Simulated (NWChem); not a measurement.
## BSiH4O2: energy and gradient calculation

The run: energy and gradient calculation of BSiH4O2, multiplicity 2. Method and program: PBE0/def2-SVP, UKS (NWChem 7.3.0).

The geometry comes from this level: GFN2-xTB.

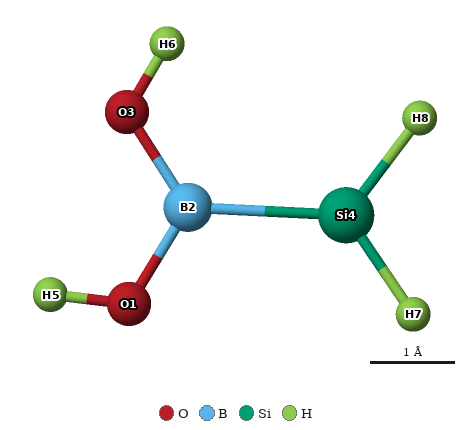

**Figure 1.** The input geometry (ball-and-stick view, seen on its broad side; atoms are numbered from 1 in the order of the input). Bond lengths as drawn: B–O 1.36 to 1.38 Å, B–Si 1.91 Å, H–O 0.95 to 0.96 Å and H–Si 1.45 to 1.47 Å.

### Input
```python
from ase import Atoms
from ase.calculators.nwchem import NWChem

mol = Atoms('OBOSiHHHH', positions=[
    [-0.764320, 1.399230, -0.677070],
    [0.051230, 0.507630, -0.048240],
    [1.178650, 1.028470, 0.548180],
    [-0.456660, -1.336510, -0.066360],
    [-0.457090, 2.305470, -0.633090],
    [1.761190, 0.415920, 0.991530],
    [-1.634230, -1.920170, -0.689800],
    [0.321240, -2.400030, 0.574850],
])

calc = NWChem(
    label='a',
    theory='dft',
    memory='2200 mb',
    basis='def2-SVP',
    basispar='spherical bse',
    dft={'xc': 'pbe0', 'mult': '2', 'grid': 'xfine', 'convergence': 'energy 1e-08', 'iterations': '100', 'mulliken': None},
)
mol.calc = calc

forces = mol.get_forces()
e = mol.get_potential_energy()
print(f"E = {e:.6f} eV")
print("forces (eV/A):")
for s, f in zip(mol.symbols, forces):
    print(f"{s:2s} {f[0]:10.5f} {f[1]:10.5f} {f[2]:10.5f}")
```

### File a.nwi
```
title "a"

permanent_dir a

scratch_dir a

start a

geometry units angstrom nocenter noautosym noautoz
  O  -7.6432000000000000e-01 1.3992300000000000e+00 -6.7706999999999995e-01
  B  5.1229999999999998e-02 5.0763000000000003e-01 -4.8239999999999998e-02
  O  1.1786500000000000e+00 1.0284700000000000e+00 5.4818000000000000e-01
  Si -4.5666000000000001e-01 -1.3365100000000001e+00 -6.6360000000000002e-02
  H  -4.5709000000000000e-01 2.3054700000000001e+00 -6.3309000000000004e-01
  H  1.7611900000000000e+00 4.1592000000000001e-01 9.9153000000000002e-01
  H  -1.6342300000000001e+00 -1.9201699999999999e+00 -6.8979999999999997e-01
  H  3.2124000000000003e-01 -2.4000300000000001e+00 5.7484999999999997e-01
end

memory 2200 mb

basis spherical bse noprint
   * library def2-SVP
end

dft
  xc pbe0
  mult 2
  grid xfine
  convergence energy 1e-08
  iterations 100
  mulliken
end

task dft gradient
```

Run on 1 thread of AMD EPYC (Zen 3), 24 GiB of memory available, shared host.

Command:
```bash
export ASE_NWCHEM_COMMAND="nwchem PREFIX.nwi > PREFIX.nwo"
python run.py
```

### Log
```
E = -12699.557881 eV
forces (eV/A):
O    -0.31203   -0.55294   -0.10063
B     0.62678    1.82605    0.09127
O    -0.40351    0.07554   -0.25310
Si   -0.08479   -1.01538    0.10737
H     0.25187    0.28092    0.10655
H     0.10521   -0.31969    0.11354
H    -0.58842   -0.04078   -0.34993
H     0.40485   -0.25367    0.28493
```

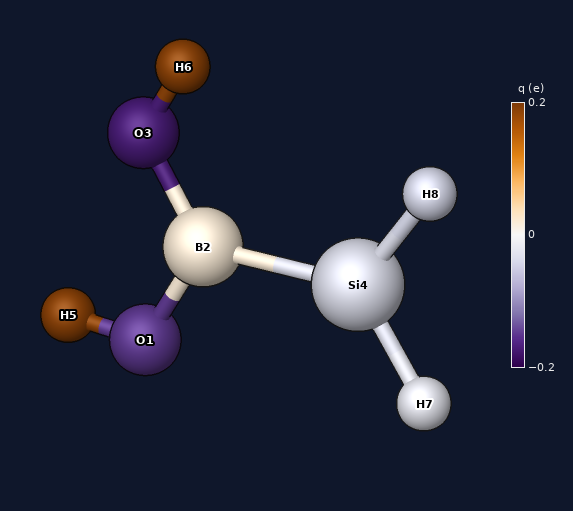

**Figure 2.** Mulliken charges, as the colour of each atom (ball-and-stick view, seen at a tilt; atoms are numbered from 1 in the order of the input). By element: O −0.17 to −0.15, B +0.02, Si −0.03 and H −0.04 to +0.19 e.

### Results in brief

```json
{"quantity": "outcome", "value": "converged"}
{"quantity": "total energy", "value": "−466.700148 hartree"}
{"quantity": "basis functions", "value": "80"}
{"quantity": "largest force", "value": "1.933 eV/Å"}
{"quantity": "⟨S²⟩", "value": "0.755"}
{"quantity": "dipole moment", "value": "1.62 D"}
{"quantity": "wall time", "value": "49 s"}
{"quantity": "peak memory", "value": "0.14 GiB"}
```
